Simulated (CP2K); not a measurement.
# Near-edge X-ray absorption of 3-carboxypyridine by TDDFT, part 2 of 2

Wanted: line positions and strengths at the C K edge of 3-carboxypyridine.

CP2K 2026.2; core excitations of 3-carboxypyridine by linear-response TDDFT with core-valence separation.

So far. Step 2 (Geometry): The optimisation converged. Bond lengths (Å): O1–C2 1.223, C2–O3 1.374, C2–C4 1.486, C4–C5 1.402, C4–C9 1.405, C5–C6 1.393, C6–C7 1.398, C7–N8 1.347, N8–C9 1.340, O–H 0.979, C–H 1.088 to 1.093.

### 4. GW2X correction, C K edge

Level of this step: core excitations by linear-response TDDFT with core-valence separation, all-electron GAPW, PBEh(45%), GW2X correction of the core level (CP2K).

Changed: GW2X switched on. The orbitals of the earlier run with this functional and basis are copied in, so most of the SCF is skipped.

The input, run.inp:

```
&GLOBAL
  PROJECT mol
  RUN_TYPE ENERGY
  PRINT_LEVEL LOW
  PREFERRED_DIAG_LIBRARY SCALAPACK
&END GLOBAL
&FORCE_EVAL
  &DFT
    BASIS_SET_FILE_NAME EMSL_BASIS_SETS
    POTENTIAL_FILE_NAME POTENTIAL
    AUTO_BASIS RI_XAS MEDIUM
    CHARGE 0
    &MGRID
      CUTOFF 300
      REL_CUTOFF 50
      NGRIDS 5
    &END MGRID
    &QS
      METHOD GAPW
    &END QS
    &POISSON
      PERIODIC NONE
      PSOLVER WAVELET
    &END POISSON
    &SCF
      SCF_GUESS RESTART
      EPS_SCF 1.0E-07
      MAX_SCF 60
    &END SCF
    &XC
      &XC_FUNCTIONAL
        &HYB_GGA_XC_PBEH
          _BETA 0.45
        &END HYB_GGA_XC_PBEH
      &END XC_FUNCTIONAL
      &HF
        FRACTION 0.45
        &MEMORY
          MAX_MEMORY 4800
        &END MEMORY
      &END HF
    &END XC
    &XAS_TDP
      &DONOR_STATES
        DEFINE_EXCITED BY_INDEX
        ATOM_LIST 2 4 5 6 7 9
        STATE_TYPES 1s 1s 1s 1s 1s 1s
        N_SEARCH 9
        LOCALIZE
      &END DONOR_STATES
      TAMM_DANCOFF T
      N_EXCITED 30
      GRID C 150 200
      &KERNEL
        RI_REGION 3
        &XC_FUNCTIONAL
          &HYB_GGA_XC_PBEH
            _BETA 0.45
          &END HYB_GGA_XC_PBEH
        &END XC_FUNCTIONAL
        &EXACT_EXCHANGE
          FRACTION 0.45
        &END EXACT_EXCHANGE
      &END KERNEL
      &GW2X
      &END GW2X
    &END XAS_TDP
    &LOCALIZE
    &END LOCALIZE
  &END DFT
  &SUBSYS
    &CELL
      ABC 15 15 15
      PERIODIC NONE
    &END CELL
    &TOPOLOGY
      &CENTER_COORDINATES
      &END CENTER_COORDINATES
    &END TOPOLOGY
    &COORD
      O     2.656375   -1.128253   -0.402912
      C     1.954663   -0.170047   -0.112588
      O     2.485435    1.056243    0.208555
      C     0.470047   -0.172848   -0.060398
      C    -0.282518    0.968007    0.250064
      C    -1.671048    0.861898    0.268907
      C    -2.251893   -0.376186   -0.020316
      N    -1.546879   -1.483828   -0.319210
      C    -0.211638   -1.369706   -0.336193
      H     3.455717    0.941736    0.142905
      H     0.215588    1.910241    0.469824
      H    -2.297098    1.721614    0.503978
      H    -3.338431   -0.492325   -0.013594
      H     0.361678   -2.266546   -0.579022
    &END COORD
    &KIND O
      BASIS_SET aug-cc-pVDZ
      POTENTIAL ALL
    &END KIND
    &KIND C
      BASIS_SET aug-cc-pVDZ
      POTENTIAL ALL
    &END KIND
    &KIND N
      BASIS_SET aug-cc-pVDZ
      POTENTIAL ALL
    &END KIND
    &KIND H
      BASIS_SET aug-cc-pVDZ
      POTENTIAL ALL
    &END KIND
  &END SUBSYS
&END FORCE_EVAL
```

On the command line:

```
$ OMP_NUM_THREADS=2 cp2k.psmp -i run.inp -o run.out
```

Numbers of over 12 decimals in the logs are rounded to 6 here.

The log of the run:

```text
 [... SCF ...]
 Total energy:                                              -436.450276
 [...]
  # Start of calculations for donor state of type 1s for atom   6 of kind C
    The following localized MO(s) have been associated with the donor state(s)
    based on the overlap with the components of a minimal STO basis:
                                             Spin   MO index     overlap(sum)
                                                1          9          0.97669
    The next best overlap for spin 1 is 0.00000 for MO with index    1
    Mulliken population analysis retricted to the associated MO(s) yields:
                                                  Spin  MO index     charge
                                                     1         9      0.975
    - GW2X correction for donor MO with spin  1 and MO index    9:
                             iteration                convergence (eV)
                                     1                       11.119401
                                     2                        2.098606
                                     3                        0.028900
                                     4                        0.000005
      Final GW2X shift for this donor MO (eV):   5.859206
    Calculations done:
    First singlet XAS excitation energy (eV):                287.316547
    Ionization potentials for XPS (GW2X):                    292.624667
  # Start of calculations for donor state of type 1s for atom   9 of kind C
    The following localized MO(s) have been associated with the donor state(s)
    based on the overlap with the components of a minimal STO basis:
                                             Spin   MO index     overlap(sum)
                                                1          6          0.97924
    The next best overlap for spin 1 is 0.00000 for MO with index    1
    Mulliken population analysis retricted to the associated MO(s) yields:
                                                  Spin  MO index     charge
                                                     1         6      0.978
    - GW2X correction for donor MO with spin  1 and MO index    6:
                             iteration                convergence (eV)
[...]
Final GW2X shift for this donor MO (eV):   5.861261
    Calculations done:
    First singlet XAS excitation energy (eV):                287.224859
    Ionization potentials for XPS (GW2X):                    293.405211
  # Computing the RI 3-center Exchange integrals for batch    2(/   3) of 2 atoms of kind: C
  # Start of calculations for donor state of type 1s for atom   5 of kind C
    The following localized MO(s) have been associated with the donor state(s)
    based on the overlap with the components of a minimal STO basis:
                                             Spin   MO index     overlap(sum)
[...]
The following localized MO(s) have been associated with the donor state(s)
    based on the overlap with the components of a minimal STO basis:
                                             Spin   MO index     overlap(sum)
[...]
The next best overlap for spin 1 is 0.00000 for MO with index    1
    Mulliken population analysis retricted to the associated MO(s) yields:
                                                  Spin  MO index     charge
[...]
- GW2X correction for donor MO with spin  1 and MO index    5:
                             iteration                convergence (eV)
[...]
Final GW2X shift for this donor MO (eV):   5.780012
    Calculations done:
    First singlet XAS excitation energy (eV):                287.159824
    Ionization potentials for XPS (GW2X):                    293.364979
  # Computing the RI 3-center Exchange integrals for batch    3(/   3) of 2 atoms of kind: C
  # Start of calculations for donor state of type 1s for atom   2 of kind C
    The following localized MO(s) have been associated with the donor state(s)
    based on the overlap with the components of a minimal STO basis:
                                             Spin   MO index     overlap(sum)
[...]
The next best overlap for spin 1 is 0.00000 for MO with index    1
    Mulliken population analysis retricted to the associated MO(s) yields:
                                                  Spin  MO index     charge
[...]
- GW2X correction for donor MO with spin  1 and MO index    4:
                             iteration                convergence (eV)
[...]
Final GW2X shift for this donor MO (eV):   6.590398
    Calculations done:
    First singlet XAS excitation energy (eV):                289.960992
    Ionization potentials for XPS (GW2X):                    296.857178
  # Start of calculations for donor state of type 1s for atom   4 of kind C
    The following localized MO(s) have been associated with the donor state(s)
    based on the overlap with the components of a minimal STO basis:
                                             Spin   MO index     overlap(sum)
                                                1          8          0.97782
    The next best overlap for spin 1 is 0.00000 for MO with index    1
    Mulliken population analysis retricted to the associated MO(s) yields:
                                                  Spin  MO index     charge
                                                     1         8      0.976
    - GW2X correction for donor MO with spin  1 and MO index    8:
                             iteration                convergence (eV)
[...]
3                        0.028604
                                     4                        0.000005
      Final GW2X shift for this donor MO (eV):   5.546741
    Calculations done:
    First singlet XAS excitation energy (eV):                286.912303
    Ionization potentials for XPS (GW2X):                    292.598601
  !===========================================================================!
  !     End of TDDFPT driven X-rays absorption spectroscopy calculations      !
  !===========================================================================!
 ENERGY| Total FORCE_EVAL ( QS ) energy [hartree]           -434.349657
```

Wall time 81 s (2 threads of Arm Neoverse V1, shared host); peak memory 4 GiB.

The closing ENERGY line (-434.350 Ha) differs from the SCF total energy (-436.450 Ha); it is printed after the GW2X step and isn't used here.

Against PBEh(45%) in aug-cc-pVDZ, the leading lines move by +6.59 eV (C2, to 289.96), +5.54 eV (C4, to 286.91), +5.91 eV (C5, to 286.78), +5.86 eV (C6, to 287.32), +5.78 eV (C7, to 287.16) and +5.87 eV (C9, to 287.23).

```tsv
atom	GW2X shift (eV)	core ionisation energy (eV)	leading line (eV)	term value (eV)
C2	6.59	296.86	289.96	6.90
C4	5.55	292.60	286.91	5.69
C5	5.90	293.11	286.78	6.33
C6	5.86	292.62	287.32	5.30
C7	5.78	293.36	287.16	6.20
C9	5.86	293.41	287.23	6.18
```

### 5. Another basis, C K edge

Changed: basis from aug-cc-pVDZ to pc-1.

The input, run.inp:

```
&GLOBAL
  PROJECT mol
  RUN_TYPE ENERGY
  PRINT_LEVEL LOW
  PREFERRED_DIAG_LIBRARY SCALAPACK
&END GLOBAL
&FORCE_EVAL
  &DFT
    BASIS_SET_FILE_NAME EMSL_BASIS_SETS
    POTENTIAL_FILE_NAME POTENTIAL
    AUTO_BASIS RI_XAS MEDIUM
    CHARGE 0
    &MGRID
      CUTOFF 300
      REL_CUTOFF 50
      NGRIDS 5
    &END MGRID
    &QS
      METHOD GAPW
    &END QS
    &POISSON
      PERIODIC NONE
      PSOLVER WAVELET
    &END POISSON
    &SCF
      SCF_GUESS ATOMIC
      EPS_SCF 1.0E-07
      MAX_SCF 60
    &END SCF
    &XC
      &XC_FUNCTIONAL
        &HYB_GGA_XC_PBEH
          _BETA 0.45
        &END HYB_GGA_XC_PBEH
      &END XC_FUNCTIONAL
      &HF
        FRACTION 0.45
        &MEMORY
          MAX_MEMORY 4800
        &END MEMORY
      &END HF
    &END XC
    &XAS_TDP
      &DONOR_STATES
        DEFINE_EXCITED BY_INDEX
        ATOM_LIST 2 4 5 6 7 9
        STATE_TYPES 1s 1s 1s 1s 1s 1s
        N_SEARCH 9
        LOCALIZE
      &END DONOR_STATES
      TAMM_DANCOFF T
      N_EXCITED 30
      GRID C 150 200
      &KERNEL
        RI_REGION 3
        &XC_FUNCTIONAL
          &HYB_GGA_XC_PBEH
            _BETA 0.45
          &END HYB_GGA_XC_PBEH
        &END XC_FUNCTIONAL
        &EXACT_EXCHANGE
          FRACTION 0.45
        &END EXACT_EXCHANGE
      &END KERNEL
    &END XAS_TDP
    &LOCALIZE
    &END LOCALIZE
  &END DFT
  &SUBSYS
    &CELL
      ABC 15 15 15
      PERIODIC NONE
    &END CELL
    &TOPOLOGY
      &CENTER_COORDINATES
      &END CENTER_COORDINATES
    &END TOPOLOGY
    &COORD
      O     2.656375   -1.128253   -0.402912
      C     1.954663   -0.170047   -0.112588
      O     2.485435    1.056243    0.208555
      C     0.470047   -0.172848   -0.060398
      C    -0.282518    0.968007    0.250064
      C    -1.671048    0.861898    0.268907
      C    -2.251893   -0.376186   -0.020316
      N    -1.546879   -1.483828   -0.319210
      C    -0.211638   -1.369706   -0.336193
      H     3.455717    0.941736    0.142905
      H     0.215588    1.910241    0.469824
      H    -2.297098    1.721614    0.503978
      H    -3.338431   -0.492325   -0.013594
      H     0.361678   -2.266546   -0.579022
    &END COORD
    &KIND O
      BASIS_SET pc-1
      POTENTIAL ALL
    &END KIND
    &KIND C
      BASIS_SET pc-1
      POTENTIAL ALL
    &END KIND
    &KIND N
      BASIS_SET pc-1
      POTENTIAL ALL
    &END KIND
    &KIND H
      BASIS_SET pc-1
      POTENTIAL ALL
    &END KIND
  &END SUBSYS
&END FORCE_EVAL
```

The log of the run:

```text
 [... SCF ...]
 Total energy:                                              -436.293059
 [...]
  # Start of calculations for donor state of type 1s for atom   6 of kind C
    The following localized MO(s) have been associated with the donor state(s)
    based on the overlap with the components of a minimal STO basis:
                                             Spin   MO index     overlap(sum)
                                                1          9          0.99697
[...]
Mulliken population analysis retricted to the associated MO(s) yields:
                                                  Spin  MO index     charge
                                                     1         8      0.996
    Calculations done:
    First singlet XAS excitation energy (eV):                281.022386
  !===========================================================================!
  !     End of TDDFPT driven X-rays absorption spectroscopy calculations      !
  !===========================================================================!
 ENERGY| Total FORCE_EVAL ( QS ) energy [hartree]           -436.293059
```

The job ended after 90 s (2 threads; peak memory 1.9 GiB; 2.5 min of CPU time).

Against PBEh(45%) in aug-cc-pVDZ, the leading lines move by -0.23 eV (C2, to 283.14), -0.35 eV (C4, to 281.02), -0.29 eV (C5, to 280.58), -0.34 eV (C6, to 281.12), -0.34 eV (C7, to 281.04) and -0.32 eV (C9, to 281.04); the strength of C2's goes from 0.0677 to 0.0735.

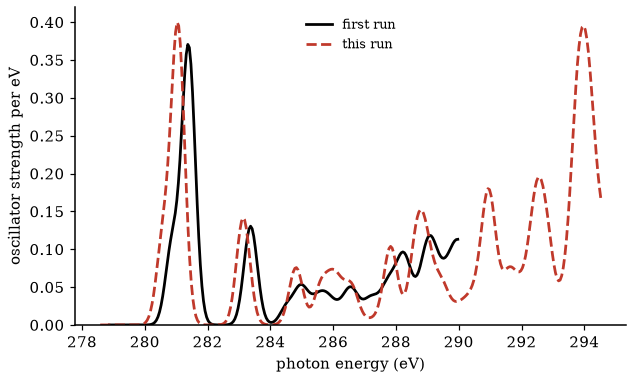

This run beside the first.

### 6. The C K edge level by level

```tsv
level	exact exchange (%)	C2 (eV)	C4 (eV)	C5 (eV)	C6 (eV)	C7 (eV)	C9 (eV)
PBEh(45%)	45	283.37	281.37	280.87	281.46	281.38	281.36
PBEh(45%) + GW2X	45	289.96	286.91	286.78	287.32	287.16	287.23
```

Leading lines.

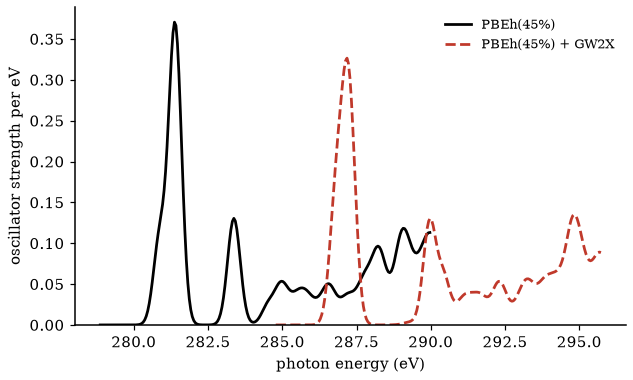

The spectrum at each level.

### 7. What came out

```json
{"C 1s ionisation energy, PBEh(45%) + GW2X": "C2 296.86, C4 292.60, C5 293.11, C6 292.62, C7 293.36 and C9 293.41 eV", "C K edge, leading lines, PBEh(45%) + GW2X": "C2 289.96 eV, C4 286.91 eV, C5 286.78 eV, C6 287.32 eV, C7 287.16 eV and C9 287.23 eV"}
```

In words: At PBEh(45%) + GW2X the leading lines run from C5 (bonded to 2 C and H) to C2 (bonded to C and 2 O) over 3.18 eV. Not shown: BHandHLYP at the C K edge, which gave a spurious low root or one that runs against the share of exact exchange. Lines are vertical, at one geometry, with no vibrational structure. GW2X ionisation energies and lines can be off by 1 to 2 eV either way, and a good line position may hide errors that cancel. These values hold no scalar relativity, about 0.1 eV for C 1s. Rydberg lines, and the discretised continuum above threshold, depend on the basis and the box.

[Banner, clock and machine lines of the logs are left out without a mark of their own.]

[Logs are printed without paths, hosts, clocks, repeated set-up lines and the standing remarks that a program may print on its own settings, such as how far it seeks lower states.]

[Hosts, paths, dates, database ids (printed as entryN), source tags and the programs' standing remarks are cut or masked in the printed files.]
